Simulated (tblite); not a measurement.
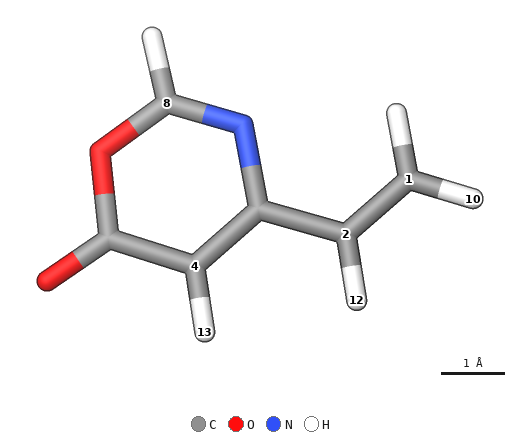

*The structure as given in the input (stick view, seen on its broad side; atoms are numbered from 1 in the order of the input).*

Bond lengths as drawn: C–C 1.33 to 1.45 Å, C–H 1.08 Å, C–N 1.27 to 1.38 Å and C–O 1.20 to 1.40 Å.

Relaxed scan of C6H5NO2

System: C6H5NO2, SMILES C=Cc1cc(=O)ocn1.
Method: GFN2-xTB relaxed scan under a harmonic restraint, gas phase (tblite 0.8.0).

Log:
```
point  coordinate     E/eV
  0     14.700     -718.74449
  1     29.500     -718.70220
  2     44.400     -718.64136
  3     59.500     -718.57937
  4     74.800     -718.53713
  5     90.100     -718.52812
  6    105.400     -718.55423
  7    120.500     -718.60455
  8    135.500     -718.66027
  9    150.200     -718.70053
 10    165.100     -718.71839
 11    180.000     -718.72179
```

This output came from the following input.

Input:
```
{"job": {"xc": "GFN2-xTB", "basis": "xTB", "coordinate": [["t", [3, 2, 1, 0], 0.25], ["t", [3, 2, 1, 11], 0.25], ["t", [8, 2, 1, 0], 0.25], ["t", [8, 2, 1, 11], 0.25]], "kind": "drive"}, "charge": 0, "multiplicity": 1}
C      2.487341     0.729120    -0.252674
C      1.669724    -0.274911     0.046582
C      0.223892    -0.142561     0.035234
C     -0.611658    -1.174880     0.342321
C     -2.042226    -1.000635     0.318406
O     -2.886024    -1.816598     0.564807
O     -2.456706     0.291750    -0.040488
C     -1.552215     1.217236    -0.318759
N     -0.288258     1.094536    -0.305870
H      3.557243     0.613825    -0.239708
H      2.090989     1.694161    -0.518391
H      2.045616    -1.251945     0.316423
H     -0.246580    -2.152122     0.612312
H     -1.991816     2.172551    -0.582361
```

The first line tells a small driver script what to run in tblite; the rest is the geometry in Å.

Run as:
```bash
OMP_NUM_THREADS=1 python <driver script> task.json out
```

Results in brief:

```csv
quantity,value
outcome,converged
hardware,"1 CPU thread, shared host"
wall time,2.6 s
peak memory,0.19 GiB
```

Hardware: one thread of Arm Neoverse V1. The machine was shared with other jobs.
